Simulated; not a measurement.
Geometry relaxation, with input and output: Ti₂Tl (part 1 of 2)

The run: geometry relaxation of Ti₂Tl (P4/mmm, 3 atoms in the cell). Method and program: DFT, PBE, plane waves, PAW.

The structure was made by swapping elements on the sites of another compound; it need not be a known phase. The run did not end well. Figures and captions count atoms from 1; the log counts them from 0 in places.

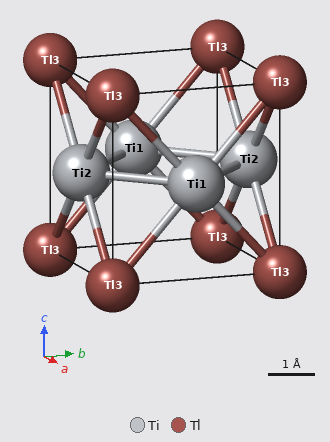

Figure 1. The input geometry (ball-and-stick view of the cell of the calculation, seen slightly off an axis; atoms are numbered from 1 in the order of the input). Near neighbours in the crystal (not all of them lie inside the picture): Ti has 4 Ti at 2.78 Å and 4 Tl at 2.91 Å; Tl has 8 Ti at 2.91 Å.

**Outcome**

| quantity | value |
| --- | --- |
| outcome | stopped at the time limit |
| space group (tolerance 0.01 Å) | P4/mmm (123) |
| final cell | a = 3.892 Å, b = 3.892 Å, c = 4.351 Å, α = 90.00°, β = 90.00°, γ = 90.00° |
| hardware | 1 thread of Arm Neoverse V1, 24 GiB of memory available, shared host |
| wall time | 6.7 min |
| peak memory | 0.9 GiB |

**What went wrong**

The input was spoiled on purpose: mixing far too weak (`scf.mixing`). So small a step barely moves the density in each iteration. The run was cut off by its time limit, so the output is incomplete.

**The input**
```yaml
crystal:
  lattice:
    - [3.9354982893, 0.0, 0.0]
    - [0.0, 3.9354982893, 0.0]
    - [0.0, 0.0, 4.2839724263]
  atoms:
    - { symbol: Ti, position: [0.0, 0.5, 0.5] }
    - { symbol: Ti, position: [0.5, 0.0, 0.5] }
    - { symbol: Tl, position: [0.0, 0.0, 0.0] }
basis:
  ecutwfc: 420
kpoints:
  mp_grid: { grid: [12, 12, 12] }
hamiltonian:
  xc: pbe
scf:
  occupations: { method: gaussian, width: 0.1 }
  mixing: { algorithm: anderson, beta: 0.005, ndim: 1 }
  max_iter: 100
output:
  forces: true
  eigenvalues: true
  stress: true
relax:
  adjacent_minimum: "off"
  f_tol: 0.01
  max_steps: 80
  cell: { stress_tol: 0.05 }
```

Command:
```bash
dft run input.yaml --threads 1 --pin off --max-ram 2560MiB --backend cpu --events-out ev --progress --plain --runs-dir out
```

**What the program printed**
```
The last accepted step is kept in [file] (removed where the run ends without a failure and the disk answers)
Engine: dft, aarch64-unknown-linux-gnu
Pseudopotentials: kind: paw
Pseudopotential: Ti, paw, valence charge 12, recommended cutoff 420 eV (normal), Ti.paw
Pseudopotential: Tl, paw, valence charge 13, recommended cutoff 420 eV (normal), Tl.paw
Functional definition: PBE
  parameter kappa = 0.804
  parameter beta = 0.06672455060314922
  exchange = pbe_x(kappa = kappa, mu = beta*pi^2/3)
  correlation = pbe_c(beta = beta)
Crystal: 3 atoms, lattice volume = 66.351 Å³
Basis set: ecut = 420 eV, 1287 PW (Γ), exchange–correlation on 54×54×60 points (8 copies of the dense FFT grid, shifted against one another)
Bands: 23, of which v1, the nominal top of the filled ones, is band 19 counted from 1 (18 counted from 0)
Symmetry: 16 space group operations
Space group: P4/mmm (ITA 123), of the structure as read, at distance tolerance 4.0e-5 Å
k-points: 196 of 1728
Non-local potential: Ti, projectors of the file, l = 0: 3, l = 1: 2, l = 2: 3, l = 3: 1
Non-local potential: Tl, projectors of the file, l = 0: 2, l = 1: 2, l = 2: 2, l = 3: 1
PAW form: soft (Blöchl's): semilocal exchange-correlation on the pseudo side does not see the compensation charge
PAW one-centre angular grid: Ti, 590 points (default); XC on 64 Gauss nodes
PAW one-centre angular grid: Tl, 590 points (default); XC on 64 Gauss nodes
Initial density: superposition of atomic densities (neutral atoms: chi_scale 0, normalization atom), corrected by the library's trained network
Initial wavefunctions: pseudopotential atomic-orbital guess
Functional: x = pbe(κ = 0.804, μ = 0.2195149727645171), c = pbe(β = 0.06672455060314922)
SCF iter   1: F=—  HF=-16441.880049 eV  |F-HF|=—  |Δ(HF+E_count)|=         —  Δρ=4.24e-3  dr2=1.81e-2  ethr=1.77e-3  ⟨swp⟩=4.1  Hψ=18891  notcnv=0
preconditioner: auto → Kerker (q_TF=auto, 2.475 Å⁻¹)  [metal: Δε(μ)=0.007 eV  Ē_g=7.746 eV  σ=0.100 eV  W_gap=0.04  n_scr=18 (ndim 1)  ℏωp=20.9 eV  f_vac=0.000  D(μ)=5.08/eV (n_scr^D=64)]
SCF iter   2: F=—  HF=-16441.879870 eV  |F-HF|=—  |Δ(HF+E_count)|=   1.79e-4  Δρ=4.23e-3  dr2=1.80e-2  ethr=4.89e-5  ⟨swp⟩=1.1  Hψ=6106  notcnv=0
SCF iter   3: F=—  HF=-16441.879841 eV  |F-HF|=—  |Δ(HF+E_count)|=   2.91e-5  Δρ=4.21e-3  dr2=1.78e-2  ethr=4.85e-5  ⟨swp⟩=1.0  Hψ=4493  notcnv=0
SCF iter   4: F=—  HF=-16441.879811 eV  |F-HF|=—  |Δ(HF+E_count)|=   2.94e-5  Δρ=4.19e-3  dr2=1.77e-2  ethr=4.82e-5  ⟨swp⟩=1.0  Hψ=4493  notcnv=0
SCF iter   5: F=—  HF=-16441.879782 eV  |F-HF|=—  |Δ(HF+E_count)|=   2.90e-5  Δρ=4.17e-3  dr2=1.76e-2  ethr=4.79e-5  ⟨swp⟩=1.0  Hψ=4493  notcnv=0
SCF iter   6: F=—  HF=-16441.879753 eV  |F-HF|=—  |Δ(HF+E_count)|=   2.89e-5  Δρ=4.15e-3  dr2=1.75e-2  ethr=4.76e-5  ⟨swp⟩=1.0  Hψ=4493  notcnv=0
SCF iter   7: F=—  HF=-16441.879726 eV  |F-HF|=—  |Δ(HF+E_count)|=   2.76e-5  Δρ=4.14e-3  dr2=1.74e-2  ethr=4.72e-5  ⟨swp⟩=1.0  Hψ=4493  notcnv=0
SCF iter   8: F=—  HF=-16441.879698 eV  |F-HF|=—  |Δ(HF+E_count)|=   2.77e-5  Δρ=4.12e-3  dr2=1.72e-2  ethr=4.69e-5  ⟨swp⟩=1.0  Hψ=4493  notcnv=0
SCF iter   9: F=—  HF=-16441.879670 eV  |F-HF|=—  |Δ(HF+E_count)|=   2.84e-5  Δρ=4.10e-3  dr2=1.71e-2  ethr=4.66e-5  ⟨swp⟩=1.0  Hψ=4493  notcnv=0
SCF iter  10: F=—  HF=-16441.879642 eV  |F-HF|=—  |Δ(HF+E_count)|=   2.77e-5  Δρ=4.08e-3  dr2=1.70e-2  ethr=4.63e-5  ⟨swp⟩=1.0  Hψ=4493  notcnv=0
SCF iter  11: F=—  HF=-16441.879614 eV  |F-HF|=—  |Δ(HF+E_count)|=   2.78e-5  Δρ=4.07e-3  dr2=1.69e-2  ethr=4.59e-5  ⟨swp⟩=1.0  Hψ=4493  notcnv=0
SCF iter  12: F=—  HF=-16441.879587 eV  |F-HF|=—  |Δ(HF+E_count)|=   2.72e-5  Δρ=4.05e-3  dr2=1.68e-2  ethr=4.56e-5  ⟨swp⟩=1.0  Hψ=4493  notcnv=0
SCF iter  13: F=—  HF=-16441.879561 eV  |F-HF|=—  |Δ(HF+E_count)|=   2.63e-5  Δρ=4.03e-3  dr2=1.67e-2  ethr=4.53e-5  ⟨swp⟩=1.0  Hψ=4493  notcnv=0
SCF iter  14: F=—  HF=-16441.879534 eV  |F-HF|=—  |Δ(HF+E_count)|=   2.67e-5  Δρ=4.02e-3  dr2=1.65e-2  ethr=4.50e-5  ⟨swp⟩=1.0  Hψ=4493  notcnv=0
SCF iter  15: F=—  HF=-16441.879508 eV  |F-HF|=—  |Δ(HF+E_count)|=   2.57e-5  Δρ=4.00e-3  dr2=1.64e-2  ethr=4.47e-5  ⟨swp⟩=1.0  Hψ=4493  notcnv=0
SCF iter  16: F=—  HF=-16441.879483 eV  |F-HF|=—  |Δ(HF+E_count)|=   2.54e-5  Δρ=3.98e-3  dr2=1.63e-2  ethr=4.44e-5  ⟨swp⟩=1.0  Hψ=4493  notcnv=0
SCF iter  17: F=—  HF=-16441.879457 eV  |F-HF|=—  |Δ(HF+E_count)|=   2.56e-5  Δρ=3.97e-3  dr2=1.62e-2  ethr=4.41e-5  ⟨swp⟩=1.0  Hψ=4493  notcnv=0
SCF iter  18: F=—  HF=-16441.879432 eV  |F-HF|=—  |Δ(HF+E_count)|=   2.53e-5  Δρ=3.95e-3  dr2=1.61e-2  ethr=4.38e-5  ⟨swp⟩=1.0  Hψ=4493  notcnv=0
SCF iter  19: F=—  HF=-16441.879407 eV  |F-HF|=—  |Δ(HF+E_count)|=   2.54e-5  Δρ=3.93e-3  dr2=1.60e-2  ethr=4.35e-5  ⟨swp⟩=1.0  Hψ=4493  notcnv=0
SCF iter  20: F=—  HF=-16441.879382 eV  |F-HF|=—  |Δ(HF+E_count)|=   2.48e-5  Δρ=3.92e-3  dr2=1.59e-2  ethr=4.32e-5  ⟨swp⟩=1.0  Hψ=4493  notcnv=0
SCF iter  21: F=—  HF=-16441.879357 eV  |F-HF|=—  |Δ(HF+E_count)|=   2.52e-5  Δρ=3.90e-3  dr2=1.58e-2  ethr=4.29e-5  ⟨swp⟩=1.0  Hψ=4493  notcnv=0
SCF iter  22: F=—  HF=-16441.879332 eV  |F-HF|=—  |Δ(HF+E_count)|=   2.51e-5  Δρ=3.88e-3  dr2=1.57e-2  ethr=4.26e-5  ⟨swp⟩=1.0  Hψ=4493  notcnv=0
SCF iter  23: F=—  HF=-16441.879307 eV  |F-HF|=—  |Δ(HF+E_count)|=   2.48e-5  Δρ=3.87e-3  dr2=1.56e-2  ethr=4.23e-5  ⟨swp⟩=1.0  Hψ=4493  notcnv=0
SCF iter  24: F=—  HF=-16441.879281 eV  |F-HF|=—  |Δ(HF+E_count)|=   2.56e-5  Δρ=3.85e-3  dr2=1.55e-2  ethr=4.21e-5  ⟨swp⟩=1.0  Hψ=4493  notcnv=0
SCF iter  25: F=—  HF=-16441.879255 eV  |F-HF|=—  |Δ(HF+E_count)|=   2.66e-5  Δρ=3.84e-3  dr2=1.53e-2  ethr=4.18e-5  ⟨swp⟩=1.0  Hψ=4493  notcnv=0
SCF iter  26: F=—  HF=-16441.879228 eV  |F-HF|=—  |Δ(HF+E_count)|=   2.66e-5  Δρ=3.82e-3  dr2=1.52e-2  ethr=4.15e-5  ⟨swp⟩=1.0  Hψ=4493  notcnv=0
SCF iter  27: F=—  HF=-16441.879202 eV  |F-HF|=—  |Δ(HF+E_count)|=   2.59e-5  Δρ=3.81e-3  dr2=1.51e-2  ethr=4.12e-5  ⟨swp⟩=1.0  Hψ=4493  notcnv=0
SCF iter  28: F=—  HF=-16441.879176 eV  |F-HF|=—  |Δ(HF+E_count)|=   2.60e-5  Δρ=3.79e-3  dr2=1.50e-2  ethr=4.09e-5  ⟨swp⟩=1.0  Hψ=4493  notcnv=0
SCF iter  29: F=—  HF=-16441.879151 eV  |F-HF|=—  |Δ(HF+E_count)|=   2.55e-5  Δρ=3.77e-3  dr2=1.49e-2  ethr=4.07e-5  ⟨swp⟩=1.0  Hψ=4493  notcnv=0
SCF iter  30: F=—  HF=-16441.879126 eV  |F-HF|=—  |Δ(HF+E_count)|=   2.50e-5  Δρ=3.76e-3  dr2=1.48e-2  ethr=4.04e-5  ⟨swp⟩=1.0  Hψ=4493  notcnv=0
SCF iter  31: F=—  HF=-16441.879058 eV  |F-HF|=—  |Δ(HF+E_count)|=   6.81e-5  Δρ=3.74e-3  dr2=1.47e-2  ethr=2.70e-6  ⟨swp⟩=1.2  Hψ=9970  notcnv=0
Mixer restart at iter 31: flushing history
iteration 31: the SCF's residuals had fallen too slowly under its mixing. It goes on by minimising its free energy, and can end on another state than longer mixing would; under `scf.algorithm: density_mixing` no SCF does so, but by `scf.convergence.dm_fallback`
SCF iter  32: F=—  HF=-16441.877144 eV  |F-HF|=—  |Δ(HF+E_count)|=   1.91e-3  Δρ=2.30e-3  dr2=3.90e-3  ethr=2.70e-6  ⟨swp⟩=3.3  Hψ=33425  notcnv=0
SCF iter  33: F=—  HF=-16441.876095 eV  |F-HF|=—  |Δ(HF+E_count)|=   1.05e-3  Δρ=3.59e-4  dr2=8.03e-5  ethr=2.70e-6  ⟨swp⟩=3.7  Hψ=24508  notcnv=0
SCF iter  34: F=—  HF=-16441.876074 eV  |F-HF|=—  |Δ(HF+E_count)|=   2.16e-5  Δρ=1.50e-5  dr2=1.27e-7  ethr=2.17e-7  ⟨swp⟩=2.2  Hψ=12186  notcnv=0
SCF iter  35: F=-16441.876074 eV  HF=-16441.876074 eV  |F-HF|=1.70e-8  |Δ(HF+E_count)|=   1.02e-8  Δρ=4.78e-6  dr2=1.74e-8  ethr=2.70e-10  ⟨swp⟩=2.9  Hψ=15707  notcnv=0
SCF iter  36: F=-16441.876074 eV  HF=-16441.876074 eV  |F-HF|=1.70e-8  |Δ(HF+E_count)|=  7.28e-12  Δρ=4.78e-6  dr2=1.74e-8  ethr=4.70e-11  ⟨swp⟩=2.4  Hψ=15604  notcnv=0
SCF 1 converged in 36 iterations: F = -16441.876074 eV  dr2 = 1.74e-8
  greatest PAW one-centre occupation: 0.999 electrons in one spin orbital (limit 2), on the Ti atom at site 1 (counted from 0), in its partial waves of l = 0
relax step   1: F+E_penalty+E_count = -16441.87607351 eV  Δ(F+E_penalty+E_count) = +0.000e0 eV  max|allowed force component| = 8.309e-29 eV/Å  Δτ_max = 0.0000 Å  P = -0.134 GPa  Ω = 66.351 Å³  (36 SCF iters, dr2 threshold 1.00e-7 eV, accepted)
Crystal: 3 atoms, lattice volume = 66.145 Å³
Basis set: ecut = 420 eV, 1295 PW (Γ), exchange–correlation on 54×54×60 points (8 copies of the dense FFT grid, shifted against one another)
Initial density: handed on by an earlier stage of this run
Initial wavefunctions: those handed on with the density
iter 1 solved again at ethr=1.46e-6 eV; its pass at ethr=3.10e-3 eV (dr2=5.42e-4 eV) is discarded
SCF iter   1: F=—  HF=-16441.876748 eV  |F-HF|=—  |Δ(HF+E_count)|=         —  Δρ=6.00e-4  dr2=5.11e-4  ethr=1.46e-6  ⟨swp⟩=2.0  Hψ=25229  notcnv=0
preconditioner: auto → Kerker (q_TF=auto, 2.477 Å⁻¹)  [metal: Δε(μ)=0.008 eV  Ē_g=7.734 eV  σ=0.100 eV  W_gap=0.04  n_scr=18 (ndim 1)  ℏωp=20.9 eV  f_vac=0.000  D(μ)=5.28/eV (n_scr^D=64)]
SCF iter   2: F=—  HF=-16441.876748 eV  |F-HF|=—  |Δ(HF+E_count)|=   1.73e-7  Δρ=5.96e-4  dr2=5.04e-4  ethr=1.38e-6  ⟨swp⟩=1.0  Hψ=4508  notcnv=0
SCF iter   3: F=—  HF=-16441.876742 eV  |F-HF|=—  |Δ(HF+E_count)|=   5.54e-6  Δρ=5.93e-4  dr2=4.99e-4  ethr=1.36e-6  ⟨swp⟩=1.0  Hψ=4508  notcnv=0
SCF iter   4: F=—  HF=-16441.876737 eV  |F-HF|=—  |Δ(HF+E_count)|=   5.28e-6  Δρ=5.90e-4  dr2=4.94e-4  ethr=1.35e-6  ⟨swp⟩=1.0  Hψ=4509  notcnv=0
SCF iter   5: F=—  HF=-16441.876731 eV  |F-HF|=—  |Δ(HF+E_count)|=   5.62e-6  Δρ=5.86e-4  dr2=4.89e-4  ethr=1.34e-6  ⟨swp⟩=1.0  Hψ=4508  notcnv=0
SCF iter   6: F=—  HF=-16441.876726 eV  |F-HF|=—  |Δ(HF+E_count)|=   5.23e-6  Δρ=5.83e-4  dr2=4.84e-4  ethr=1.32e-6  ⟨swp⟩=1.0  Hψ=4508  notcnv=0
SCF iter   7: F=—  HF=-16441.876720 eV  |F-HF|=—  |Δ(HF+E_count)|=   5.91e-6  Δρ=5.80e-4  dr2=4.78e-4  ethr=1.31e-6  ⟨swp⟩=1.0  Hψ=4508  notcnv=0
SCF iter   8: F=—  HF=-16441.876715 eV  |F-HF|=—  |Δ(HF+E_count)|=   5.21e-6  Δρ=5.76e-4  dr2=4.73e-4  ethr=1.29e-6  ⟨swp⟩=1.0  Hψ=4508  notcnv=0
SCF iter   9: F=—  HF=-16441.876710 eV  |F-HF|=—  |Δ(HF+E_count)|=   5.25e-6  Δρ=5.73e-4  dr2=4.68e-4  ethr=1.28e-6  ⟨swp⟩=1.0  Hψ=4509  notcnv=0
SCF iter  10: F=—  HF=-16441.876704 eV  |F-HF|=—  |Δ(HF+E_count)|=   5.77e-6  Δρ=5.70e-4  dr2=4.63e-4  ethr=1.27e-6  ⟨swp⟩=1.0  Hψ=4508  notcnv=0
SCF iter  11: F=—  HF=-16441.876698 eV  |F-HF|=—  |Δ(HF+E_count)|=   5.64e-6  Δρ=5.66e-4  dr2=4.59e-4  ethr=1.25e-6  ⟨swp⟩=1.0  Hψ=4508  notcnv=0
SCF iter  12: F=—  HF=-16441.876693 eV  |F-HF|=—  |Δ(HF+E_count)|=   5.53e-6  Δρ=5.63e-4  dr2=4.54e-4  ethr=1.24e-6  ⟨swp⟩=1.0  Hψ=4508  notcnv=0
SCF iter  13: F=—  HF=-16441.876687 eV  |F-HF|=—  |Δ(HF+E_count)|=   5.51e-6  Δρ=5.60e-4  dr2=4.49e-4  ethr=1.23e-6  ⟨swp⟩=1.0  Hψ=4508  notcnv=0
SCF iter  14: F=—  HF=-16441.876681 eV  |F-HF|=—  |Δ(HF+E_count)|=   5.85e-6  Δρ=5.57e-4  dr2=4.44e-4  ethr=1.21e-6  ⟨swp⟩=1.0  Hψ=4508  notcnv=0
SCF iter  15: F=—  HF=-16441.876676 eV  |F-HF|=—  |Δ(HF+E_count)|=   5.62e-6  Δρ=5.54e-4  dr2=4.40e-4  ethr=1.20e-6  ⟨swp⟩=1.0  Hψ=4508  notcnv=0
SCF iter  16: F=—  HF=-16441.876736 eV  |F-HF|=—  |Δ(HF+E_count)|=   6.06e-5  Δρ=5.51e-4  dr2=4.35e-4  ethr=1.19e-6  ⟨swp⟩=1.0  Hψ=4509  notcnv=0
SCF iter  17: F=—  HF=-16441.876736 eV  |F-HF|=—  |Δ(HF+E_count)|=   3.13e-7  Δρ=5.48e-4  dr2=4.31e-4  ethr=1.18e-6  ⟨swp⟩=1.0  Hψ=4508  notcnv=0
SCF iter  18: F=—  HF=-16441.876730 eV  |F-HF|=—  |Δ(HF+E_count)|=   5.87e-6  Δρ=5.45e-4  dr2=4.26e-4  ethr=1.16e-6  ⟨swp⟩=1.0  Hψ=4508  notcnv=0
SCF iter  19: F=—  HF=-16441.876724 eV  |F-HF|=—  |Δ(HF+E_count)|=   5.83e-6  Δρ=5.42e-4  dr2=4.22e-4  ethr=1.15e-6  ⟨swp⟩=1.0  Hψ=4508  notcnv=0
SCF iter  20: F=—  HF=-16441.876718 eV  |F-HF|=—  |Δ(HF+E_count)|=   6.33e-6  Δρ=5.39e-4  dr2=4.18e-4  ethr=1.14e-6  ⟨swp⟩=1.0  Hψ=4508  notcnv=0
SCF iter  21: F=—  HF=-16441.876713 eV  |F-HF|=—  |Δ(HF+E_count)|=   5.46e-6  Δρ=5.36e-4  dr2=4.13e-4  ethr=1.13e-6  ⟨swp⟩=1.0  Hψ=4508  notcnv=0
SCF iter  22: F=—  HF=-16441.876707 eV  |F-HF|=—  |Δ(HF+E_count)|=   5.64e-6  Δρ=5.33e-4  dr2=4.09e-4  ethr=1.12e-6  ⟨swp⟩=1.0  Hψ=4508  notcnv=0
SCF iter  23: F=—  HF=-16441.876702 eV  |F-HF|=—  |Δ(HF+E_count)|=   5.38e-6  Δρ=5.30e-4  dr2=4.05e-4  ethr=1.11e-6  ⟨swp⟩=1.0  Hψ=4508  notcnv=0
SCF iter  24: F=—  HF=-16441.876696 eV  |F-HF|=—  |Δ(HF+E_count)|=   5.47e-6  Δρ=5.27e-4  dr2=4.01e-4  ethr=1.09e-6  ⟨swp⟩=1.0  Hψ=4508  notcnv=0
SCF iter  25: F=—  HF=-16441.876690 eV  |F-HF|=—  |Δ(HF+E_count)|=   5.93e-6  Δρ=5.24e-4  dr2=3.97e-4  ethr=1.08e-6  ⟨swp⟩=1.0  Hψ=4508  notcnv=0
SCF iter  26: F=—  HF=-16441.876685 eV  |F-HF|=—  |Δ(HF+E_count)|=   5.40e-6  Δρ=5.21e-4  dr2=3.93e-4  ethr=1.07e-6  ⟨swp⟩=1.0  Hψ=4508  notcnv=0
SCF iter  27: F=—  HF=-16441.876679 eV  |F-HF|=—  |Δ(HF+E_count)|=   5.33e-6  Δρ=5.18e-4  dr2=3.89e-4  ethr=1.06e-6  ⟨swp⟩=1.0  Hψ=4508  notcnv=0
SCF iter  28: F=—  HF=-16441.876674 eV  |F-HF|=—  |Δ(HF+E_count)|=   5.80e-6  Δρ=5.15e-4  dr2=3.85e-4  ethr=1.05e-6  ⟨swp⟩=1.0  Hψ=4508  notcnv=0
SCF iter  29: F=—  HF=-16441.876668 eV  |F-HF|=—  |Δ(HF+E_count)|=   5.40e-6  Δρ=5.13e-4  dr2=3.81e-4  ethr=1.04e-6  ⟨swp⟩=1.0  Hψ=4508  notcnv=0
SCF iter  30: F=—  HF=-16441.876722 eV  |F-HF|=—  |Δ(HF+E_count)|=   5.42e-5  Δρ=5.10e-4  dr2=3.77e-4  ethr=1.03e-6  ⟨swp⟩=1.0  Hψ=4508  notcnv=0
SCF iter  31: F=—  HF=-16441.876687 eV  |F-HF|=—  |Δ(HF+E_count)|=   3.59e-5  Δρ=5.07e-4  dr2=3.73e-4  ethr=1.02e-6  ⟨swp⟩=1.0  Hψ=9862  notcnv=0
Mixer restart at iter 31: flushing history
iteration 31: the SCF's residuals had fallen too slowly under its mixing. It goes on by minimising its free energy, and can end on another state than longer mixing would; under `scf.algorithm: density_mixing` no SCF does so, but by `scf.convergence.dm_fallback`
SCF iter  32: F=—  HF=-16441.876636 eV  |F-HF|=—  |Δ(HF+E_count)|=   5.06e-5  Δρ=2.89e-4  dr2=1.45e-4  ethr=1.01e-6  ⟨swp⟩=2.6  Hψ=29441  notcnv=0
SCF iter  33: F=—  HF=-16441.876604 eV  |F-HF|=—  |Δ(HF+E_count)|=   3.18e-5  Δρ=5.44e-5  dr2=1.80e-6  ethr=3.93e-7  ⟨swp⟩=2.1  Hψ=12901  notcnv=0
SCF iter  34: F=-16441.876603 eV  HF=-16441.876603 eV  |F-HF|=1.94e-9  |Δ(HF+E_count)|=   7.00e-7  Δρ=2.51e-6  dr2=3.28e-9  ethr=4.24e-10  ⟨swp⟩=3.1  Hψ=15670  notcnv=0
SCF iter  35: F=-16441.876603 eV  HF=-16441.876603 eV  |F-HF|=1.94e-9  |Δ(HF+E_count)|=  3.64e-12  Δρ=2.51e-6  dr2=3.28e-9  ethr=8.88e-12  ⟨swp⟩=1.5  Hψ=15902  notcnv=0
SCF 2 converged in 35 iterations: F = -16441.876603 eV  dr2 = 3.28e-9
relax step   2: F+E_penalty+E_count = -16441.87660345 eV  Δ(F+E_penalty+E_count) = -5.299e-4 eV  max|allowed force component| = 3.681e-30 eV/Å  Δτ_max = 0.0000 Å  P = +0.069 GPa  Ω = 66.145 Å³  energy of the carried Pulay correction = +3.653e-5 eV  (35 SCF iters, dr2 threshold 1.57e-7 eV, accepted)
Crystal: 3 atoms, lattice volume = 65.912 Å³
Basis set: ecut = 420 eV, 1311 PW (Γ), exchange–correlation on 54×54×60 points (8 copies of the dense FFT grid, shifted against one another)
iter 1 solved again at ethr=1.45e-5 eV; its pass at ethr=3.10e-3 eV (dr2=5.36e-3 eV) is discarded
```
